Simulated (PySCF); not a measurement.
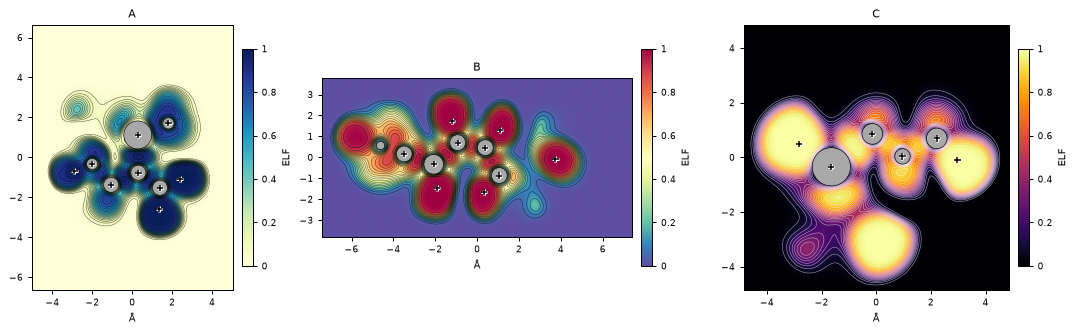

The electron localisation function of 3 systems, each on a plane through atoms (crosses mark nuclei in the plane; grey discs cover the cores).

These are results of PySCF, PBE0/pcSseg-1, SCF density, gas phase, non-relativistic, not measurements.

System 1: C4H13NO2Si2, the plane of atoms C2, Si5 and O6. Geometry: GFN2-xTB.

```xyz
22

C     2.3789   -2.0262    0.1785
C     1.9813   -0.8036   -0.1384
C     2.6974    0.4080    0.3781
O     1.9130    1.5406    0.0642
Si    0.4739   -0.3720   -1.1972
O    -0.1731   -1.7448   -1.8236
Si   -0.9597    0.8587    0.1038
N    -2.5381    0.1885   -0.1165
C    -3.7066    0.7024    0.5539
H     1.8695   -2.8929   -0.2067
H     3.2301   -2.2206    0.8162
H     2.8573    0.3373    1.4643
H     3.6834    0.4865   -0.1044
H     2.3594    2.3405    0.3581
H     0.9530    0.2103   -2.4518
H    -0.5672   -2.3999   -1.2547
H    -0.7644    0.7553    1.5630
H    -0.8932    2.3062   -0.1858
H    -2.7702   -0.1632   -1.0337
H    -4.4898   -0.0579    0.5922
H    -4.1152    1.5956    0.0672
H    -3.4302    0.9705    1.5709
```

System 2: C3H13FOSi3, the plane of atoms C1, O2 and C3. Geometry: GFN2-xTB.

```xyz
21

C    -2.9444    1.1307   -0.2606
O    -1.9339    0.1756    0.0038
C    -1.3625   -0.4087   -1.1047
F    -0.6367    0.5536   -1.8158
Si   -0.1756   -1.7482   -0.3884
Si    0.7888   -0.7613    1.4685
C     1.4970    0.9635    1.0804
Si    2.8852    1.0282   -0.2177
H    -3.7603    0.6789   -0.8356
H    -2.5417    1.9813   -0.8180
H    -3.3152    1.4650    0.7060
H    -2.1215   -0.7555   -1.8237
H    -1.0673   -2.8918   -0.1423
H     0.6663   -2.1445   -1.5256
H    -0.1697   -0.6337    2.5803
H     1.8817   -1.6110    1.9767
H     1.8593    1.4125    2.0064
H     0.6803    1.5997    0.7379
H     3.9955    0.1720    0.2149
H     3.3760    2.4073   -0.3289
H     2.3897    0.5694   -1.5143
```

System 3: C8H11B, the plane of atoms C4, C5 and C6. Geometry: GFN2-xTB.

```xyz
20

C     4.2813   -1.8172   -2.3172
C     3.2519   -1.2699   -2.0079
B     1.9695   -0.5846   -1.6176
C     1.5164   -0.6691   -0.1427
C     0.4994   -0.0199    0.4397
C    -0.4243    0.9581   -0.2036
C    -1.8943    0.5863    0.0550
C    -2.2451    0.6605    1.5065
C    -2.7604   -0.3321    2.2068
H     5.1776   -2.2964   -2.5900
H     1.3613   -0.0269   -2.4508
H     2.0854   -1.3259    0.5096
H     0.2873   -0.1847    1.4923
H    -0.2418    1.0117   -1.2753
H    -0.2356    1.9489    0.2235
H    -2.0881   -0.4181   -0.3261
H    -2.5280    1.2879   -0.4964
H    -2.0467    1.6144    1.9801
H    -2.9662   -1.2915    1.7605
H    -3.0048   -0.2303    3.2507
```

**Match each panel to its system.**

Panel A is system 1, C4H13NO2Si2: the plane holds C, O, Si and H. C–C (1.32 Å): the ELF peaks at about 0.90 between the atoms (a short, multiple covalent bond). Panel B is system 3, C8H11B: the plane holds C, B and H. C–B (1.51 Å): the ELF peaks at about 1 between the atoms: localised, covalent bonding. Panel C is system 2, C3H13FOSi3: the plane holds C, O, Si and H. C–O (1.38 Å): the ELF peaks at about 0.90 between the atoms, as expected for a shared but strongly polarised pair.

Cost: 3 timed runs behind this (PBE0/pcSseg-1 NMR shielding; inputs of 20 to 22 atoms) needed 89 s to 1.7 min of wall time each, on one thread of Arm Neoverse N1. The hosts were shared with other jobs, which can slow a run.
